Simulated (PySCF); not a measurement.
## Run report: C₂H₇NSi, excited-state calculation

The run: excited-state calculation of C₂H₇NSi, SMILES NC1C[SiH2]1. Method and program: TDDFT (PBE0)/def2-SVP, RKS (PySCF 2.14.0).

The geometry comes from this level: PBE0-D4/def2-TZVP.

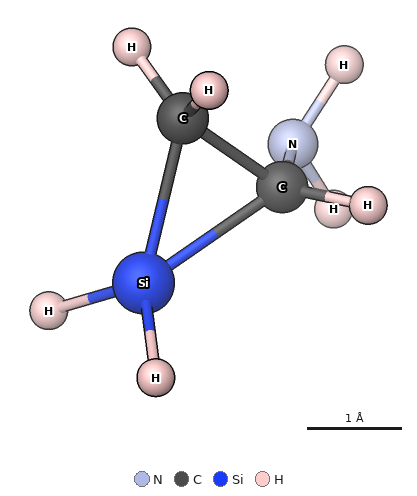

**Figure 1.** The structure as given in the input (ball-and-stick view, seen at a tilt). Bond lengths as drawn: C–C 1.54 Å, C–H 1.08 to 1.09 Å, C–N 1.44 Å, C–Si 1.85 to 1.86 Å, H–N 1.01 Å and H–Si 1.48 Å.

Input (job.py):
```python
from pyscf import gto, dft, tdscf

system = gto.M(
    atom='''
N     -2.526942     1.561103    -0.593752
C      0.090896     1.110025    -0.028535
C      0.559548    -0.982091     1.937347
Si     1.596819    -1.806389    -1.294651
H     -2.740859     2.434534    -2.279010
H     -3.352374     2.648451     0.751166
H      1.325454     2.748040     0.224122
H      1.937158    -0.589028     3.403964
H     -1.148765    -1.884057     2.627853
H      4.325016    -1.776154    -1.900120
H      0.057259    -3.571771    -2.809645
''',
    basis='def2-svp',
    max_memory=1860,
    unit='bohr',
    verbose=3,
)

calc0 = dft.RKS(system)
calc0.xc = 'pbe0'
calc0.conv_tol = 1e-10
calc0.grids.level = 2
calc0.kernel()
if not calc0.converged:
    calc0 = calc0.newton().run(calc0.mo_coeff, calc0.mo_occ)

e_tot = calc0.e_tot
print('E(%s) = %.9f' % ('PBE0', e_tot))

td = calc0.TDDFT()
td.nstates = 3
td.kernel()
td.analyze()
roots = td.e * 27.211386
osc = td.oscillator_strength()
print('state   eV      nm      f')
for i, (w, f) in enumerate(zip(roots, osc), 1):
    print('%3d %9.4f %8.1f %9.5f' % (i, w, 1239.842 / w, f))
```

Machine: 1 thread of Arm Neoverse V1, 24 GiB of memory available, shared host.

Command:
```bash
OMP_NUM_THREADS=1 python job.py
```

Log:
```
converged SCF energy = -424.141150412314
E(PBE0) = -424.141150412
Excitation energies (eV)
[6.02998097 6.41475426 6.71668124]

** Singlet excitation energies and oscillator strengths **
state   eV      nm      f
  1    6.0300    205.6   0.09049
  2    6.4148    193.3   0.03291
  3    6.7167    184.6   0.00660
```

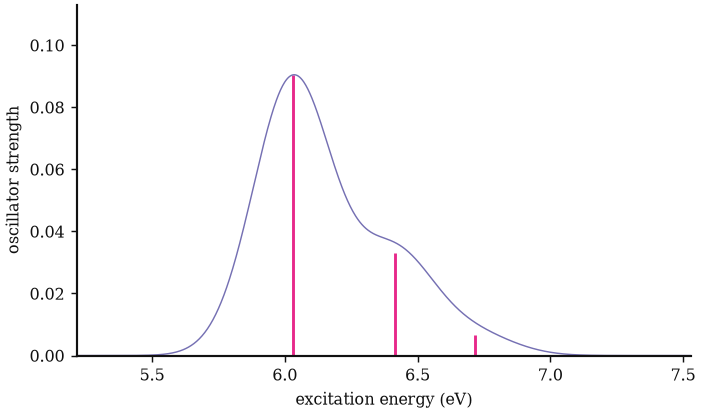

**Figure 2.** Computed excitations as sticks (degenerate states added up, dark ones marked on the axis), with a Gaussian envelope of 0.35 eV full width at half maximum, scaled to the tallest. Of the 3 states the lowest lies at 6.03 eV (f = 0.090); the strongest line is at 6.03 eV, or 206 nm (f = 0.090).

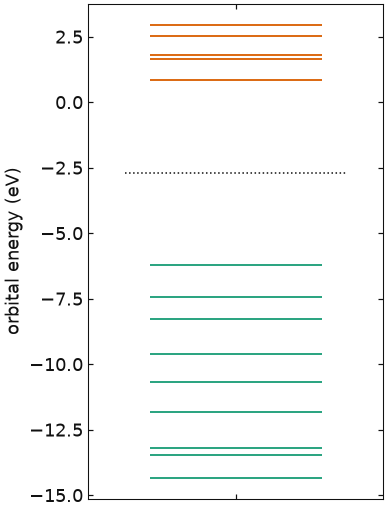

**Figure 3.** Orbital energies near the frontier; the dotted line parts filled from empty levels, and levels within 0.02 eV of each other stand side by side. Highest filled −6.21 eV, lowest empty 0.82 eV, 7.03 eV apart.

Key numbers:

```tsv
quantity	value
outcome	converged
total energy	−424.141150 hartree
basis functions	95
HOMO	−6.21 eV
LUMO	0.82 eV
dipole moment	1.29 D
lowest excitation	6.03 eV
wall time	2.2 min
peak memory	0.61 GiB
```
